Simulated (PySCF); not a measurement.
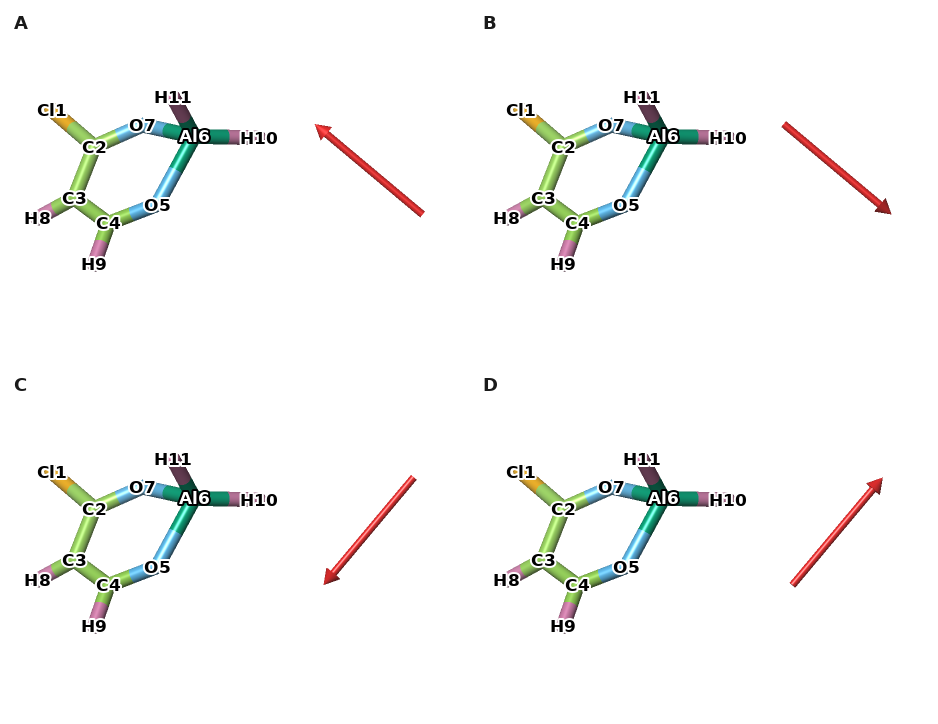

The same molecule four times, each with an arrow. Geometry: a frame of a GFN2-xTB molecular-dynamics simulation, not a minimum. Properties computed with PBE0/pcSseg-1, gas phase (PySCF 2.14.0).

### Which arrow points along the dipole moment, from the negative to the positive end?

C. The dipole moment is 3.30 D; it points from the side of H10 to the side of H8, H9 (the outermost atoms at the two ends).

Time and hardware: the PBE0/pcSseg-1 NMR shielding run behind this (11 atoms in its input) took 38 s of wall time on one thread (processor not recorded).
